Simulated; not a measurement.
Si₂H₅Cl: molecular dynamics (part 1 of 4)

System: Si₂H₅Cl.
Method: RKS B3LYP-D4/def2-SVPD.

It belongs to a series of runs on one base structure; here: dynamics from the highest image of the converged band. Figures and captions count atoms from 1; the log counts them from 0 in places.

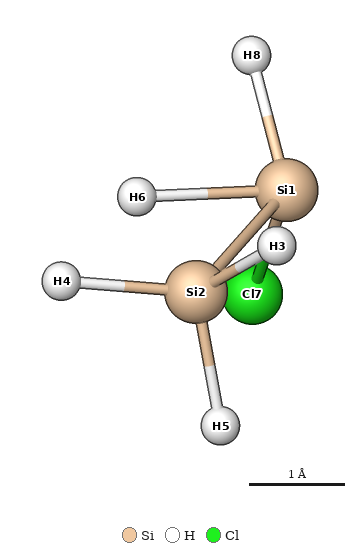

Figure 1. The input geometry (ball-and-stick view, seen at an oblique angle; atoms are numbered from 1 in the order of the input).

Results in brief:

| quantity | value |
| --- | --- |
| outcome | finished |
| mean temperature over the second half | 596 K |
| trajectory | 200 steps, 100 fs |
| ensemble | nve |
| temperature in the input | 300.0 K |
| time step | 0.5 fs |
| potential energy (last step) | −28351.7659 eV |
| mean-field energy (last step) | −28351.5010 eV |
| largest force (length of the vector) (last step) | 1.300 eV/Å |
| hardware | 4 threads of Arm Neoverse V2, 24 GiB of memory available, shared host |
| wall time | 4 min (CPU time 15 min) |
| peak memory | 0.26 GiB |

So short a trajectory is not equilibrated.

Input:
```yaml
crystal:
  periodic: [false, false, false]
  atoms:
    - { symbol: Si, position_ang: [-0.420653, 0.098556, 0.221086] }
    - { symbol: Si, position_ang: [1.079441, -0.023871, 2.091369] }
    - { symbol: H, position_ang: [0.327534, -0.840963, 3.084753] }
    - { symbol: H, position_ang: [2.474416, -0.561169, 2.067348] }
    - { symbol: H, position_ang: [1.137139, 1.424711, 2.410647] }
    - { symbol: H, position_ang: [1.185202, -0.343315, 0.305212] }
    - { symbol: Cl, position_ang: [-0.086806, 1.835176, -0.962732] }
    - { symbol: H, position_ang: [-0.48957, -1.042426, -0.746885] }
basis:
  gaussian: { orbitals: def2-SVPD }
hamiltonian:
  xc: b3lyp
  dispersion: d4
md:
  timestep: 0.5
  n_steps: 200
  ensemble: nve
  temperature: 300.0
  initial_velocities: maxwell_boltzmann
  seed: 7948
```

Launched with:
```bash
dft run input.yaml --threads 4 --pin off --max-ram 5120MiB --backend cpu --events-out ev --progress --plain --runs-dir out
```

Log:
```
Engine: dft, aarch64-unknown-linux-gnu
Functional definition: B3LYP
  parameter a0 = 0.2
  parameter ax = 0.72
  parameter ac = 0.81
  exchange = (1 - a0 - ax)*slater_x + ax*b88_x + a0*exact_x
  correlation = (1 - ac)*vwn_rpa_c + ac*lyp_c
1150 factors; integrals over basis functions are off by at most 4.7e-4 eV
mean field evaluation 1: about -28350.6819 eV, gradient 1.3e1 eV
mean field evaluation 2: about -28350.8446 eV, gradient 1.2e1 eV
mean field evaluation 4: about -28351.2838 eV, gradient 5.6e-1 eV
mean field evaluation 8: about -28351.2858 eV, gradient 1.1e-2 eV
mean field -28351.28578102 eV, -1041.8905352607 hartree, gradient 2.7e-5 eV, S^2 0.000000; 0 other end points of the search recorded, 0 dependent functions left out
the calculation of the forces begins
reference -28351.28606687 eV, -1041.8905457656 hartree; 25, 25 occupied and 90, 90 virtual orbitals, 1150 factors
md step     0: t =     0.00 fs  T =   300.0 K  F+E_penalty+E_count = -28351.57843937 eV  E_kin = 0.232668 eV  conserved = -28351.34577137 eV  (25 SCF iters)
these checks for a lower state are left out or cut short: starts, cluster_reference, orbital_swaps, neighbouring_geometries, increment
1150 factors; integrals over basis functions are off by at most 4.6e-4 eV
mean field evaluation 16: about -28351.2839 eV, gradient 1.7e-3 eV
mean field -28351.28449863 eV, -1041.8904881340 hartree, gradient 3.6e-5 eV, S^2 0.000000; 0 other end points of the search recorded, 0 dependent functions left out
the calculation of the forces begins
reference -28351.28478447 eV, -1041.8904986382 hartree; 25, 25 occupied and 90, 90 virtual orbitals, 1150 factors
md step     1: t =     0.50 fs  T =   298.5 K  F+E_penalty+E_count = -28351.57723668 eV  E_kin = 0.231473 eV  conserved = -28351.34576323 eV  (24 SCF iters, 3 dispersion substeps)
[... from here on the SCF iterations and repeated set-up lines of each step are left out, up to the last step ...]
md step     2: t =     1.00 fs  T =   293.7 K  F+E_penalty+E_count = -28351.57354408 eV  E_kin = 0.227809 eV  conserved = -28351.34573467 eV  (24 SCF iters, 3 dispersion substeps)
md step     3: t =     1.50 fs  T =   286.4 K  F+E_penalty+E_count = -28351.56781864 eV  E_kin = 0.222129 eV  conserved = -28351.34568940 eV  (25 SCF iters, 3 dispersion substeps)
md step     4: t =     2.00 fs  T =   277.4 K  F+E_penalty+E_count = -28351.56077957 eV  E_kin = 0.215145 eV  conserved = -28351.34563462 eV  (25 SCF iters, 3 dispersion substeps)
md step     5: t =     2.50 fs  T =   267.8 K  F+E_penalty+E_count = -28351.55329600 eV  E_kin = 0.207716 eV  conserved = -28351.34558014 eV  (25 SCF iters, 3 dispersion substeps)
md step     6: t =     3.00 fs  T =   258.8 K  F+E_penalty+E_count = -28351.54623744 eV  E_kin = 0.200702 eV  conserved = -28351.34553495 eV  (25 SCF iters, 3 dispersion substeps)
md step     7: t =     3.50 fs  T =   251.2 K  F+E_penalty+E_count = -28351.54032174 eV  E_kin = 0.194814 eV  conserved = -28351.34550771 eV  (25 SCF iters, 3 dispersion substeps)
md step     8: t =     4.00 fs  T =   245.6 K  F+E_penalty+E_count = -28351.53598665 eV  E_kin = 0.190484 eV  conserved = -28351.34550275 eV  (25 SCF iters, 3 dispersion substeps)
md step     9: t =     4.50 fs  T =   242.2 K  F+E_penalty+E_count = -28351.53332262 eV  E_kin = 0.187803 eV  conserved = -28351.34551960 eV  (25 SCF iters, 3 dispersion substeps)
md step    10: t =     5.00 fs  T =   240.5 K  F+E_penalty+E_count = -28351.53207947 eV  E_kin = 0.186527 eV  conserved = -28351.34555263 eV  (25 SCF iters, 3 dispersion substeps)
md step    11: t =     5.50 fs  T =   240.0 K  F+E_penalty+E_count = -28351.53174668 eV  E_kin = 0.186152 eV  conserved = -28351.34559463 eV  (24 SCF iters, 3 dispersion substeps)
md step    12: t =     6.00 fs  T =   239.9 K  F+E_penalty+E_count = -28351.53167696 eV  E_kin = 0.186041 eV  conserved = -28351.34563575 eV  (25 SCF iters, 3 dispersion substeps)
md step    13: t =     6.50 fs  T =   239.3 K  F+E_penalty+E_count = -28351.53123107 eV  E_kin = 0.185563 eV  conserved = -28351.34566778 eV  (25 SCF iters, 3 dispersion substeps)
md step    14: t =     7.00 fs  T =   237.5 K  F+E_penalty+E_count = -28351.52990399 eV  E_kin = 0.184219 eV  conserved = -28351.34568503 eV  (25 SCF iters, 3 dispersion substeps)
md step    15: t =     7.50 fs  T =   234.3 K  F+E_penalty+E_count = -28351.52741305 eV  E_kin = 0.181728 eV  conserved = -28351.34568465 eV  (25 SCF iters, 3 dispersion substeps)
md step    16: t =     8.00 fs  T =   229.6 K  F+E_penalty+E_count = -28351.52374019 eV  E_kin = 0.178072 eV  conserved = -28351.34566853 eV  (25 SCF iters, 3 dispersion substeps)
md step    17: t =     8.50 fs  T =   223.7 K  F+E_penalty+E_count = -28351.51912116 eV  E_kin = 0.173484 eV  conserved = -28351.34563741 eV  (25 SCF iters, 3 dispersion substeps)
md step    18: t =     9.00 fs  T =   217.2 K  F+E_penalty+E_count = -28351.51401032 eV  E_kin = 0.168413 eV  conserved = -28351.34559705 eV  (25 SCF iters, 3 dispersion substeps)
md step    19: t =     9.50 fs  T =   210.8 K  F+E_penalty+E_count = -28351.50900859 eV  E_kin = 0.163456 eV  conserved = -28351.34555300 eV  (25 SCF iters, 3 dispersion substeps)
md step    20: t =    10.00 fs  T =   205.4 K  F+E_penalty+E_count = -28351.50478249 eV  E_kin = 0.159271 eV  conserved = -28351.34551121 eV  (26 SCF iters, 3 dispersion substeps)
md step    21: t =    10.50 fs  T =   201.8 K  F+E_penalty+E_count = -28351.50197527 eV  E_kin = 0.156498 eV  conserved = -28351.34547724 eV  (24 SCF iters, 3 dispersion substeps)
md step    22: t =    11.00 fs  T =   200.7 K  F+E_penalty+E_count = -28351.50112143 eV  E_kin = 0.155665 eV  conserved = -28351.34545601 eV  (24 SCF iters, 3 dispersion substeps)
md step    23: t =    11.50 fs  T =   202.6 K  F+E_penalty+E_count = -28351.50257281 eV  E_kin = 0.157123 eV  conserved = -28351.34544996 eV  (25 SCF iters, 3 dispersion substeps)
md step    24: t =    12.00 fs  T =   207.6 K  F+E_penalty+E_count = -28351.50645185 eV  E_kin = 0.160992 eV  conserved = -28351.34545963 eV  (25 SCF iters, 3 dispersion substeps)
md step    25: t =    12.50 fs  T =   215.5 K  F+E_penalty+E_count = -28351.51263656 eV  E_kin = 0.167153 eV  conserved = -28351.34548335 eV  (24 SCF iters, 3 dispersion substeps)
md step    26: t =    13.00 fs  T =   226.0 K  F+E_penalty+E_count = -28351.52078249 eV  E_kin = 0.175265 eV  conserved = -28351.34551788 eV  (24 SCF iters, 3 dispersion substeps)
md step    27: t =    13.50 fs  T =   238.3 K  F+E_penalty+E_count = -28351.53037553 eV  E_kin = 0.184818 eV  conserved = -28351.34555770 eV  (24 SCF iters, 3 dispersion substeps)
md step    28: t =    14.00 fs  T =   251.7 K  F+E_penalty+E_count = -28351.54081114 eV  E_kin = 0.195214 eV  conserved = -28351.34559732 eV  (24 SCF iters, 3 dispersion substeps)
md step    29: t =    14.50 fs  T =   265.4 K  F+E_penalty+E_count = -28351.55148310 eV  E_kin = 0.205852 eV  conserved = -28351.34563127 eV  (25 SCF iters, 3 dispersion substeps)
md step    30: t =    15.00 fs  T =   278.8 K  F+E_penalty+E_count = -28351.56187196 eV  E_kin = 0.216217 eV  conserved = -28351.34565483 eV  (25 SCF iters, 3 dispersion substeps)
md step    31: t =    15.50 fs  T =   291.3 K  F+E_penalty+E_count = -28351.57162005 eV  E_kin = 0.225956 eV  conserved = -28351.34566434 eV  (25 SCF iters, 3 dispersion substeps)
md step    32: t =    16.00 fs  T =   302.9 K  F+E_penalty+E_count = -28351.58058450 eV  E_kin = 0.234925 eV  conserved = -28351.34565950 eV  (25 SCF iters, 3 dispersion substeps)
md step    33: t =    16.50 fs  T =   313.6 K  F+E_penalty+E_count = -28351.58885287 eV  E_kin = 0.243212 eV  conserved = -28351.34564119 eV  (24 SCF iters, 3 dispersion substeps)
md step    34: t =    17.00 fs  T =   323.8 K  F+E_penalty+E_count = -28351.59672346 eV  E_kin = 0.251110 eV  conserved = -28351.34561331 eV  (24 SCF iters, 3 dispersion substeps)
md step    35: t =    17.50 fs  T =   334.0 K  F+E_penalty+E_count = -28351.60464274 eV  E_kin = 0.259061 eV  conserved = -28351.34558204 eV  (24 SCF iters, 3 dispersion substeps)
md step    36: t =    18.00 fs  T =   345.0 K  F+E_penalty+E_count = -28351.61310826 eV  E_kin = 0.267553 eV  conserved = -28351.34555490 eV  (24 SCF iters, 3 dispersion substeps)
md step    37: t =    18.50 fs  T =   357.2 K  F+E_penalty+E_count = -28351.62255135 eV  E_kin = 0.277012 eV  conserved = -28351.34553907 eV  (25 SCF iters, 3 dispersion substeps)
md step    38: t =    19.00 fs  T =   370.9 K  F+E_penalty+E_count = -28351.63322365 eV  E_kin = 0.287683 eV  conserved = -28351.34554052 eV  (25 SCF iters, 3 dispersion substeps)
md step    39: t =    19.50 fs  T =   386.2 K  F+E_penalty+E_count = -28351.64511054 eV  E_kin = 0.299549 eV  conserved = -28351.34556129 eV  (25 SCF iters, 3 dispersion substeps)
md step    40: t =    20.00 fs  T =   402.7 K  F+E_penalty+E_count = -28351.65789825 eV  E_kin = 0.312299 eV  conserved = -28351.34559957 eV  (24 SCF iters, 3 dispersion substeps)
md step    41: t =    20.50 fs  T =   419.5 K  F+E_penalty+E_count = -28351.67100253 eV  E_kin = 0.325353 eV  conserved = -28351.34564982 eV  (25 SCF iters, 3 dispersion substeps)
md step    42: t =    21.00 fs  T =   435.8 K  F+E_penalty+E_count = -28351.68365538 eV  E_kin = 0.337952 eV  conserved = -28351.34570379 eV  (25 SCF iters, 3 dispersion substeps)
md step    43: t =    21.50 fs  T =   450.4 K  F+E_penalty+E_count = -28351.69503169 eV  E_kin = 0.349279 eV  conserved = -28351.34575268 eV  (25 SCF iters, 3 dispersion substeps)
md step    44: t =    22.00 fs  T =   462.4 K  F+E_penalty+E_count = -28351.70438666 eV  E_kin = 0.358598 eV  conserved = -28351.34578878 eV  (25 SCF iters, 3 dispersion substeps)
md step    45: t =    22.50 fs  T =   471.1 K  F+E_penalty+E_count = -28351.71117661 eV  E_kin = 0.365370 eV  conserved = -28351.34580674 eV  (25 SCF iters, 3 dispersion substeps)
md step    46: t =    23.00 fs  T =   476.2 K  F+E_penalty+E_count = -28351.71514146 eV  E_kin = 0.369337 eV  conserved = -28351.34580476 eV  (25 SCF iters, 3 dispersion substeps)
md step    47: t =    23.50 fs  T =   477.8 K  F+E_penalty+E_count = -28351.71633606 eV  E_kin = 0.370552 eV  conserved = -28351.34578451 eV  (24 SCF iters, 3 dispersion substeps)
md step    48: t =    24.00 fs  T =   476.2 K  F+E_penalty+E_count = -28351.71510825 eV  E_kin = 0.369359 eV  conserved = -28351.34574885 eV  (25 SCF iters, 3 dispersion substeps)
md step    49: t =    24.50 fs  T =   472.3 K  F+E_penalty+E_count = -28351.71203851 eV  E_kin = 0.366334 eV  conserved = -28351.34570483 eV  (25 SCF iters, 3 dispersion substeps)
md step    50: t =    25.00 fs  T =   467.0 K  F+E_penalty+E_count = -28351.70784147 eV  E_kin = 0.362182 eV  conserved = -28351.34565900 eV  (25 SCF iters, 3 dispersion substeps)
md step    51: t =    25.50 fs  T =   461.1 K  F+E_penalty+E_count = -28351.70325945 eV  E_kin = 0.357642 eV  conserved = -28351.34561791 eV  (25 SCF iters, 3 dispersion substeps)
md step    52: t =    26.00 fs  T =   455.6 K  F+E_penalty+E_count = -28351.69895777 eV  E_kin = 0.353371 eV  conserved = -28351.34558697 eV  (25 SCF iters, 3 dispersion substeps)
md step    53: t =    26.50 fs  T =   451.1 K  F+E_penalty+E_count = -28351.69543933 eV  E_kin = 0.349870 eV  conserved = -28351.34556948 eV  (25 SCF iters, 3 dispersion substeps)
md step    54: t =    27.00 fs  T =   448.0 K  F+E_penalty+E_count = -28351.69299008 eV  E_kin = 0.347423 eV  conserved = -28351.34556669 eV  (25 SCF iters, 3 dispersion substeps)
md step    55: t =    27.50 fs  T =   446.2 K  F+E_penalty+E_count = -28351.69165992 eV  E_kin = 0.346082 eV  conserved = -28351.34557756 eV  (24 SCF iters, 3 dispersion substeps)
md step    56: t =    28.00 fs  T =   445.7 K  F+E_penalty+E_count = -28351.69127924 eV  E_kin = 0.345680 eV  conserved = -28351.34559918 eV  (25 SCF iters, 3 dispersion substeps)
md step    57: t =    28.50 fs  T =   446.0 K  F+E_penalty+E_count = -28351.69150555 eV  E_kin = 0.345878 eV  conserved = -28351.34562736 eV  (25 SCF iters, 3 dispersion substeps)
md step    58: t =    29.00 fs  T =   446.4 K  F+E_penalty+E_count = -28351.69189168 eV  E_kin = 0.346235 eV  conserved = -28351.34565710 eV  (25 SCF iters, 3 dispersion substeps)
md step    59: t =    29.50 fs  T =   446.5 K  F+E_penalty+E_count = -28351.69196659 eV  E_kin = 0.346283 eV  conserved = -28351.34568320 eV  (25 SCF iters, 3 dispersion substeps)
md step    60: t =    30.00 fs  T =   445.6 K  F+E_penalty+E_count = -28351.69131921 eV  E_kin = 0.345619 eV  conserved = -28351.34570064 eV  (25 SCF iters, 3 dispersion substeps)
md step    61: t =    30.50 fs  T =   443.5 K  F+E_penalty+E_count = -28351.68967838 eV  E_kin = 0.343972 eV  conserved = -28351.34570595 eV  (25 SCF iters, 3 dispersion substeps)
md step    62: t =    31.00 fs  T =   440.0 K  F+E_penalty+E_count = -28351.68697536 eV  E_kin = 0.341280 eV  conserved = -28351.34569574 eV  (25 SCF iters, 3 dispersion substeps)
md step    63: t =    31.50 fs  T =   435.4 K  F+E_penalty+E_count = -28351.68338616 eV  E_kin = 0.337716 eV  conserved = -28351.34566992 eV  (26 SCF iters, 3 dispersion substeps)
md step    64: t =    32.00 fs  T =   430.3 K  F+E_penalty+E_count = -28351.67933467 eV  E_kin = 0.333704 eV  conserved = -28351.34563093 eV  (25 SCF iters, 3 dispersion substeps)
md step    65: t =    32.50 fs  T =   425.3 K  F+E_penalty+E_count = -28351.67545232 eV  E_kin = 0.329868 eV  conserved = -28351.34558396 eV  (24 SCF iters, 3 dispersion substeps)
md step    66: t =    33.00 fs  T =   421.6 K  F+E_penalty+E_count = -28351.67249151 eV  E_kin = 0.326954 eV  conserved = -28351.34553712 eV  (25 SCF iters, 3 dispersion substeps)
md step    67: t =    33.50 fs  T =   420.0 K  F+E_penalty+E_count = -28351.67119936 eV  E_kin = 0.325700 eV  conserved = -28351.34549939 eV  (25 SCF iters, 3 dispersion substeps)
md step    68: t =    34.00 fs  T =   421.2 K  F+E_penalty+E_count = -28351.67217600 eV  E_kin = 0.326697 eV  conserved = -28351.34547887 eV  (25 SCF iters, 3 dispersion substeps)
md step    69: t =    34.50 fs  T =   425.8 K  F+E_penalty+E_count = -28351.67574795 eV  E_kin = 0.330267 eV  conserved = -28351.34548059 eV  (25 SCF iters, 3 dispersion substeps)
md step    70: t =    35.00 fs  T =   433.7 K  F+E_penalty+E_count = -28351.68188955 eV  E_kin = 0.336385 eV  conserved = -28351.34550463 eV  (25 SCF iters, 3 dispersion substeps)
md step    71: t =    35.50 fs  T =   444.4 K  F+E_penalty+E_count = -28351.69021742 eV  E_kin = 0.344670 eV  conserved = -28351.34554728 eV  (25 SCF iters, 3 dispersion substeps)
md step    72: t =    36.00 fs  T =   457.0 K  F+E_penalty+E_count = -28351.70005653 eV  E_kin = 0.354457 eV  conserved = -28351.34559998 eV  (25 SCF iters, 3 dispersion substeps)
md step    73: t =    36.50 fs  T =   470.5 K  F+E_penalty+E_count = -28351.71056855 eV  E_kin = 0.364916 eV  conserved = -28351.34565285 eV  (24 SCF iters, 3 dispersion substeps)
md step    74: t =    37.00 fs  T =   483.8 K  F+E_penalty+E_count = -28351.72090532 eV  E_kin = 0.375209 eV  conserved = -28351.34569680 eV  (25 SCF iters, 3 dispersion substeps)
md step    75: t =    37.50 fs  T =   495.9 K  F+E_penalty+E_count = -28351.73035375 eV  E_kin = 0.384628 eV  conserved = -28351.34572557 eV  (24 SCF iters, 3 dispersion substeps)
md step    76: t =    38.00 fs  T =   506.4 K  F+E_penalty+E_count = -28351.73844055 eV  E_kin = 0.392705 eV  conserved = -28351.34573567 eV  (25 SCF iters, 3 dispersion substeps)
md step    77: t =    38.50 fs  T =   514.8 K  F+E_penalty+E_count = -28351.74498346 eV  E_kin = 0.399255 eV  conserved = -28351.34572818 eV  (25 SCF iters, 3 dispersion substeps)
md step    78: t =    39.00 fs  T =   521.4 K  F+E_penalty+E_count = -28351.75008066 eV  E_kin = 0.404374 eV  conserved = -28351.34570695 eV  (25 SCF iters, 3 dispersion substeps)
md step    79: t =    39.50 fs  T =   526.6 K  F+E_penalty+E_count = -28351.75405238 eV  E_kin = 0.408374 eV  conserved = -28351.34567837 eV  (25 SCF iters, 3 dispersion substeps)
md step    80: t =    40.00 fs  T =   530.8 K  F+E_penalty+E_count = -28351.75734725 eV  E_kin = 0.411699 eV  conserved = -28351.34564795 eV  (25 SCF iters, 3 dispersion substeps)
md step    81: t =    40.50 fs  T =   534.9 K  F+E_penalty+E_count = -28351.76044198 eV  E_kin = 0.414820 eV  conserved = -28351.34562213 eV  (25 SCF iters, 3 dispersion substeps)
md step    82: t =    41.00 fs  T =   539.1 K  F+E_penalty+E_count = -28351.76374387 eV  E_kin = 0.418139 eV  conserved = -28351.34560536 eV  (25 SCF iters, 3 dispersion substeps)
md step    83: t =    41.50 fs  T =   544.0 K  F+E_penalty+E_count = -28351.76751888 eV  E_kin = 0.421919 eV  conserved = -28351.34559981 eV  (25 SCF iters, 3 dispersion substeps)
md step    84: t =    42.00 fs  T =   549.6 K  F+E_penalty+E_count = -28351.77185245 eV  E_kin = 0.426246 eV  conserved = -28351.34560634 eV  (25 SCF iters, 3 dispersion substeps)
md step    85: t =    42.50 fs  T =   555.8 K  F+E_penalty+E_count = -28351.77664170 eV  E_kin = 0.431018 eV  conserved = -28351.34562322 eV  (25 SCF iters, 3 dispersion substeps)
md step    86: t =    43.00 fs  T =   562.1 K  F+E_penalty+E_count = -28351.78161954 eV  E_kin = 0.435972 eV  conserved = -28351.34564738 eV  (25 SCF iters, 3 dispersion substeps)
md step    87: t =    43.50 fs  T =   568.3 K  F+E_penalty+E_count = -28351.78640065 eV  E_kin = 0.440725 eV  conserved = -28351.34567521 eV  (25 SCF iters, 3 dispersion substeps)
md step    88: t =    44.00 fs  T =   573.6 K  F+E_penalty+E_count = -28351.79054053 eV  E_kin = 0.444838 eV  conserved = -28351.34570260 eV  (25 SCF iters, 3 dispersion substeps)
md step    89: t =    44.50 fs  T =   577.5 K  F+E_penalty+E_count = -28351.79360134 eV  E_kin = 0.447876 eV  conserved = -28351.34572551 eV  (25 SCF iters, 3 dispersion substeps)
md step    90: t =    45.00 fs  T =   579.6 K  F+E_penalty+E_count = -28351.79521724 eV  E_kin = 0.449477 eV  conserved = -28351.34573976 eV  (25 SCF iters, 3 dispersion substeps)
md step    91: t =    45.50 fs  T =   579.5 K  F+E_penalty+E_count = -28351.79515654 eV  E_kin = 0.449413 eV  conserved = -28351.34574318 eV  (25 SCF iters, 3 dispersion substeps)
md step    92: t =    46.00 fs  T =   577.2 K  F+E_penalty+E_count = -28351.79336756 eV  E_kin = 0.447634 eV  conserved = -28351.34573351 eV  (25 SCF iters, 3 dispersion substeps)
md step    93: t =    46.50 fs  T =   572.9 K  F+E_penalty+E_count = -28351.79000804 eV  E_kin = 0.444298 eV  conserved = -28351.34571052 eV  (25 SCF iters, 3 dispersion substeps)
md step    94: t =    47.00 fs  T =   567.0 K  F+E_penalty+E_count = -28351.78544353 eV  E_kin = 0.439766 eV  conserved = -28351.34567716 eV  (25 SCF iters, 3 dispersion substeps)
md step    95: t =    47.50 fs  T =   560.3 K  F+E_penalty+E_count = -28351.78020511 eV  E_kin = 0.434568 eV  conserved = -28351.34563742 eV  (25 SCF iters, 3 dispersion substeps)
md step    96: t =    48.00 fs  T =   553.6 K  F+E_penalty+E_count = -28351.77491304 eV  E_kin = 0.429314 eV  conserved = -28351.34559877 eV  (26 SCF iters, 3 dispersion substeps)
```
